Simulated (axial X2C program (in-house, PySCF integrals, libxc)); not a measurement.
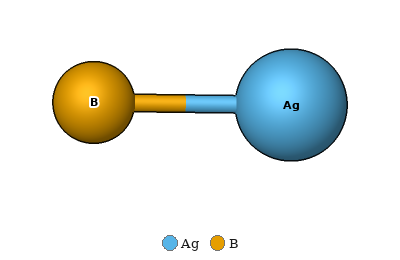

Figure 1. The molecule at the reference distance of 2.088 Å.

**Run report: AgB, relativistic diatomic calculation**

System: AgB. The reference is closed-shell AgB; the roots are vertical excitation energies. The distance is the PBE0 minimum at charge 0.
Method: EOM-EE-CCSD, two-component X2C with atomic mean-field Coulomb and Gaunt terms, Ag dyall-acv3z, B dyall-av3z (cores contracted) (axial X2C program (in-house, PySCF integrals, libxc)).

## Input
```
{"zs": [47, 5], "q": 0, "bas": ["dyall-acv3z", "dyall-av3z"], "r0": 2.13, "eom": "ee", "thr": -2.0, "nmax": 88}
```

The line is the task of a batch: nuclear charges, charge, bases, a first guess of the distance and further settings. This report covers the levels named above. The log is that of the reference distance 2.088 Å.

The run was one of a batch that the task file lists, launched with:
```bash
python <driver script> task.json out
```

## Output
```
two-component X2C + atomic mean field  HF
basis functions 217  fitting functions 1015  grid points 5080
iter        total energy     max residual
   1      -5327.404732451     4.12e+01
   2      -5330.709262044     3.52e+01
   3      -5332.428194651     2.60e+01
   4      -5334.280060315     1.39e+01
   5      -5334.926787165     3.42e+00
   6      -5334.993423347     2.89e+00
   7      -5335.076452605     2.25e+00
   8      -5335.140973047     1.42e+00
   9      -5335.173790811     5.63e-01
  10      -5335.183031362     8.04e-01
  11      -5335.191842157     2.74e-01
  12      -5335.196536961     1.90e-01
  13      -5335.199937233     1.55e-01
  14      -5335.201383541     8.95e-02
  15      -5335.201874537     1.97e-01
  16      -5335.202338624     9.17e-02
  17      -5335.202615342     2.71e-02
  18      -5335.202721884     1.54e-02
  19      -5335.202773116     1.27e-02
  20      -5335.202789157     8.69e-03
  21      -5335.202796615     2.64e-03
  22      -5335.202799825     2.30e-03
  23      -5335.202801394     2.18e-03
  24      -5335.202802256     1.26e-03
  25      -5335.202802789     1.06e-03
  26      -5335.202803181     1.12e-03
  27      -5335.202803596     1.19e-03
  28      -5335.202804157     1.60e-03
  29      -5335.202804879     1.67e-03
  30      -5335.202805669     1.58e-03
  31      -5335.202806336     1.94e-03
  32      -5335.202806782     2.04e-03
  33      -5335.202807048     6.63e-04
  34      -5335.202807181     9.58e-04
  35      -5335.202807220     1.59e-03
  36      -5335.202807247     3.84e-04
  37      -5335.202807255     1.49e-04
  38      -5335.202807258     1.11e-04
  39      -5335.202807259     8.66e-05
  40      -5335.202807260     1.05e-04
  41      -5335.202807260     3.27e-05
  42      -5335.202807260     1.85e-05
  43      -5335.202807260     2.15e-05
  44      -5335.202807260     1.13e-05
  45      -5335.202807260     4.71e-06
  46      -5335.202807260     1.54e-06
converged
one-electron -7474.23315391  Coulomb 2234.14308706  exact exchange -151.84319833  xc functional 0.00000000  nuclear repulsion 59.55777996  atomic mean-field constant -2.82732205
correlated 14  virtual 306  natural virtual 88  E(MP2) -0.525822849  MP2 remainder -0.094806660
iter   CCSD correlation   residual
   1     -0.399939046   2.08e-01
   2     -0.415987789   1.07e-01
   3     -0.423075545   5.58e-02
   4     -0.423217481   2.26e-02
   5     -0.423587405   9.73e-03
   6     -0.423727468   4.01e-03
   7     -0.423693633   1.69e-03
   8     -0.423697344   7.96e-04
   9     -0.423703572   6.08e-04
  10     -0.423704058   5.09e-04
  11     -0.423706318   3.85e-04
  12     -0.423705739   2.16e-04
  13     -0.423703017   9.77e-05
  14     -0.423702636   4.11e-05
  15     -0.423702312   2.23e-05
  16     -0.423702160   1.24e-05
  17     -0.423702133   6.51e-06
  18     -0.423702116   3.27e-06
(T) -0.013837861027650989  T1 0.0571  D1 0.1375  max T2 0.052
EOM-EE-CCSD roots
2*Omega      energy/Eh   energy/eV  one-particle weight
    0       0.02917812      0.7940      0.957
    0       0.02923306      0.7955      0.957
    0       0.07116957      1.9366      0.962
    0       0.12401691      3.3747      0.872
    0       0.14428593      3.9262      0.001
    2       0.02981368      0.8113      0.957
    2       0.06150278      1.6736      0.934
    2       0.07128847      1.9399      0.962
    2       0.14432492      3.9273      0.001  not converged
    4       0.03047241      0.8292      0.957
    4       0.15142583      4.1205      0.916
    4       0.16631345      4.5256      0.494
    6       0.23344735      6.3524      0.876  not converged
```

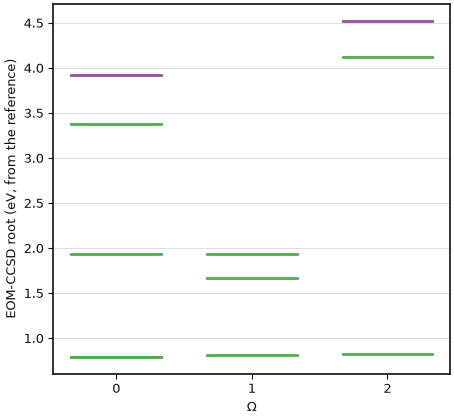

Figure 2. EOM-CCSD roots by Ω at 2.09 Å; roots whose one-particle weight is under 0.8 have the second colour. The lowest has Ω = 0 and lies at 0.794 eV, with one-particle weight 0.96. 2 of the 11 roots are less well described at this level.

## Summary

- outcome: converged
- HF energy of the reference AgB: −5335.20281 hartree
- MP2 energy of the reference AgB: −5335.72863 hartree
- CCSD energy of the reference AgB (with the MP2 share of the virtual spinors left out of the coupled-cluster step): −5335.72132 hartree
- CCSD(T) energy of the reference AgB: −5335.73515 hartree
- T1 diagnostic (spinor form; for a closed shell √2 times the usual value): 0.057
- hardware: 1 thread of Intel Xeon @ 2.90GHz (Ice Lake), 64 GiB of memory available, shared host
- wall time: 2.1 min
- peak memory: 0.86 GiB

## Remarks

To bear in mind: some roots did not converge.
